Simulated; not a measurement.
```yaml
crystal:
  lattice:
    - [-0.03292, 4.00555, 0.01848]
    - [-3.99241, 0.03180, 0.42835]
    - [-0.87701, 0.03515, 6.91853]
  atoms:
    - { symbol: K, position: [0.15528, 0.11070, 0.02913] }
    - { symbol: As, position: [0.76436, 0.88119, 0.63609] }
    - { symbol: H, position: [0.65305, 0.61593, 0.00160] }
    - { symbol: H, position: [0.35325, 0.50647, 0.28899] }
    - { symbol: H, position: [0.19049, 0.48244, 0.35084] }
    - { symbol: H, position: [0.78360, 0.49829, 0.63816] }
    - { symbol: H, position: [0.76546, 0.98083, 0.40333] }
    - { symbol: H, position: [0.38112, 0.89085, 0.64158] }
```

Space group P1; a cell that goes back to a database of computed crystals (as listed there, or changed since), not necessarily the ambient phase; started from the AlSiNi6-123 prototype, which need not be the ambient phase; changed on purpose from its base cell (shaken).

Computed with DFT, PBEsol, plane waves, PAW.

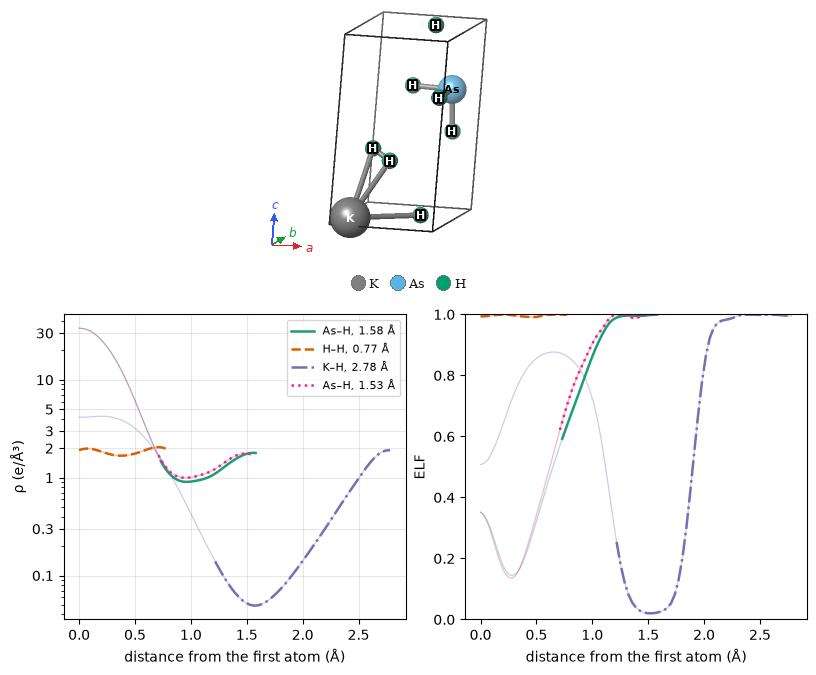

KAsH$_{6}$. Valence electron density and electron localisation function along straight lines between neighbouring atoms. Thin, pale parts lie inside the atomic spheres. The structure is drawn too.

Core electrons are frozen (PAW), and the valence fields are smoothed inside the atomic spheres.

Q: Compare the contacts.

A: As–H (1.58 Å): the density is about 1.2 e/Å³ at the midpoint; the ELF climbs to about 1 towards the hydrogen, as it does in any bond to H.
H–H (0.77 Å): ρ is about 1.7 e/Å³ halfway; the ELF peaks at about 1 between the atoms.
K–H (2.78 Å): ρ is about 0.07 e/Å³ halfway; the ELF climbs to about 1 towards the hydrogen.
As–H (1.53 Å): the density is about 1.3 e/Å³ at the midpoint; the ELF climbs to about 1 towards the hydrogen.

Cost: the PBEsol relaxation behind this (8 atoms in its input) took 3.7 min of wall time on 4 threads of Arm Neoverse V1, with a peak memory of 0.53 GiB. Command: `dft run input.yaml --threads 4 --pin off --max-ram 4608MiB --backend cpu --events-out ev --progress --plain --runs-dir out`. The host was shared with other jobs. The program was a development build.
